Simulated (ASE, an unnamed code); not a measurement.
## Fluorite-type Na2S, size series (2256 atoms): from recipe to cell

The cell is an input for a DFT calculation. Recipe: antifluorite-type Na2S (a = 6.54 Å), 2 x 2 x 47 conventional cells; every coordinate displaced by a Gaussian of 0.03 Å.

Q: How is this cell built with ASE?

build.py (ASE 3.29.0):

```python
from ase.build import bulk

u = bulk('SNa2', 'fluorite', a=6.54, cubic=True)
atoms = u.repeat([2, 2, 47])
atoms.rattle(0.03, seed=10078)
atoms.wrap()
atoms.write('structure.xyz')
print(atoms.get_chemical_formula(), len(atoms), 'atoms; cell', atoms.cell.cellpar().round(3))
```

```console
$ python build.py
Na1504S752 2256 atoms; cell [ 13.08  13.08 307.38  90.    90.    90.  ]
```

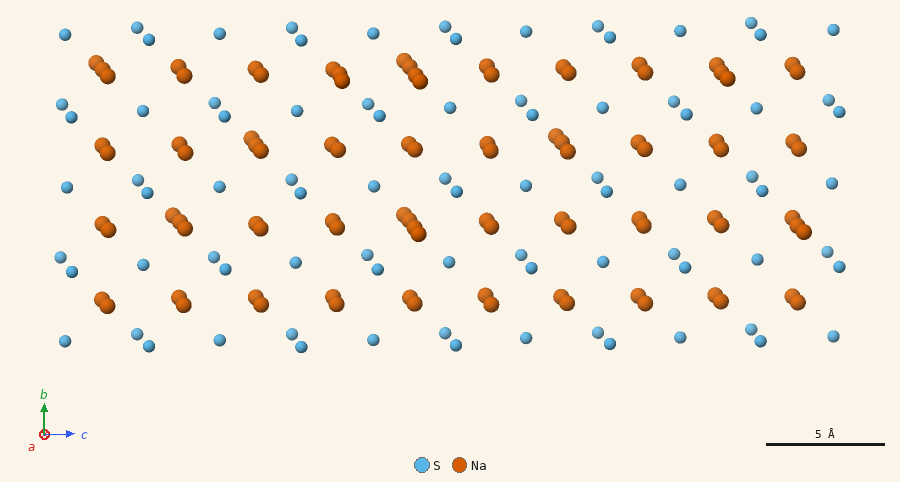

The cell, seen from a free direction (sulfur blue, sodium orange). Drawn is a stretch of 33 Å of the 307 Å that the cell measures along c and a slice 10 Å thick, seen along the normal of the bc plane.

The cell holds 2256 atoms: 752 S and 1504 Na. Cell: a = 13.080 Å, b = 13.080 Å, c = 307.380 Å, α = 90.0°, β = 90.0°, γ = 90.0°. It derives from Na2S (antifluorite-type), repeated 2×2×47.

Bonds by pair of elements; cutoffs follow the first minimum of g(r), held within bounds set by covalent radii, and pairs that aren't listed don't count as bonded:

```
pair A-B  cutoff (Å)  bonds  mean length (Å)  spread (Å)  shortest (Å)  B about A  A about B
    Na-S        3.33   6016             2.83       0.043          2.68          4          8
```

How many atoms have how many bonded neighbours:

```
element  mean     4    8
     Na     4  1504    0
      S     8     0  752
```

Wall times of the underlying runs (Na2S, 2256 atoms), on shared hosts:

| program | run | level | k-mesh | cutoff | hardware | wall time |
| --- | --- | --- | --- | --- | --- | --- |
| ASE | building the cell | – | – | – | 1 thread of Intel Xeon at 2.80GHz (Skylake/Cascade Lake) | 0.91 s |
| unnamed code | SCF | LDA, medium-accuracy support functions | 1×1×1 | 420 eV | 1 × NVIDIA GB200 with 32 threads of Arm Neoverse V2 | 53 s |

[Logs are printed without paths, hosts, clocks, repeated set-up lines and the standing remarks that a program may print on its own settings, such as how far it seeks lower states.]

[Hosts, paths, dates, database ids (printed as entryN), source tags and the programs' standing remarks are cut or masked in the printed files.]
